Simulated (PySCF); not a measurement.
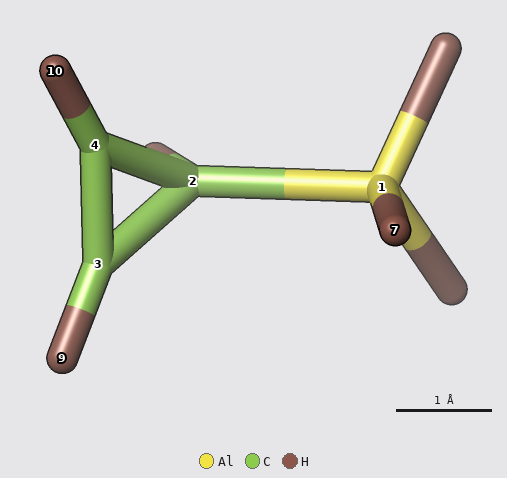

**Figure 1.** The structure as given in the input (stick view, seen at a tilt; atoms are numbered from 1 in the order of the input). Sticks mark near contacts. Bond lengths as drawn: Al–C 2.04 Å, Al–H 1.62 Å, C–C 1.29 to 1.53 Å and C–H 1.07 to 1.12 Å.

C$_{3}$H$_{6}$Al (charge −1): polarizability calculation

C$_{3}$H$_{6}$Al, charge −1, computed with HF/STO-3G, RHF (PySCF 2.14.0).

The geometry comes from this level: GFN2-xTB.

Input file (run.py):
```python
import numpy
from pyscf import gto, scf
from pyscf.prop.polarizability import rhf

mol = gto.Mole()
mol.atom = [
    ('Al', (-1.170310, 0.750830, -0.726950)),
    ('C', (-0.077570, -0.649730, 0.272410)),
    ('C', (1.441100, -0.742010, 0.075020)),
    ('C', (1.068550, -0.236830, 1.203700)),
    ('H', (-1.737190, 0.125090, -2.111880)),
    ('H', (-2.417120, 1.248100, 0.183010)),
    ('H', (-0.174840, 1.993820, -1.041410)),
    ('H', (-0.502130, -1.639080, 0.575290)),
    ('H', (2.233980, -1.034240, -0.576290)),
    ('H', (1.335510, 0.184050, 2.147110)),
]
mol.spin = 0
mol.basis = 'sto-3g'
mol.verbose = 3
mol.charge = -1
mol.max_memory = 1860
mol.build()

mf = scf.RHF(mol)
mf.conv_tol = 1e-10
mf.kernel()
if not mf.converged:
    mf = mf.newton().run(mf.mo_coeff, mf.mo_occ)

e_final = mf.e_tot
print('E(%s) = %.9f' % ('HF', e_final))
pol = rhf.Polarizability(mf)
alpha = pol.polarizability()
print('isotropic polarizability %.4f bohr^3' % (numpy.trace(alpha) / 3))
alpha_w = pol.polarizability_with_freq(freq=0.0774)
beta = pol.hyper_polarizability()
```

Machine: 1 thread of Arm Neoverse V1, 24 GiB of memory available, shared host.

Run as:
```bash
OMP_NUM_THREADS=1 python run.py
```

What the program printed:
```
converged SCF energy = -354.432115373164
E(HF) = -354.432115373
isotropic polarizability 25.1952 bohr^3
```

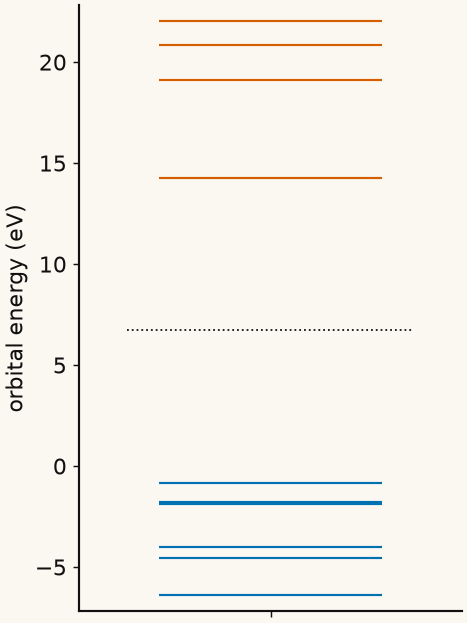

**Figure 2.** Orbital energies near the frontier; the dotted line parts filled from empty levels, and levels within 0.02 eV of each other stand side by side. Highest filled −0.80 eV, lowest empty 14.26 eV, 15.06 eV apart.

Key numbers:

```json
{"quantity": "outcome", "value": "converged"}
{"quantity": "total energy", "value": "−354.432115 hartree"}
{"quantity": "basis functions", "value": "30"}
{"quantity": "HOMO", "value": "−0.80 eV"}
{"quantity": "LUMO", "value": "14.26 eV"}
{"quantity": "wall time", "value": "1.3 s"}
{"quantity": "peak memory", "value": "0.11 GiB"}
```

Remarks:

The record of the run, not the program, notes: dipole of an ion depends on the origin.
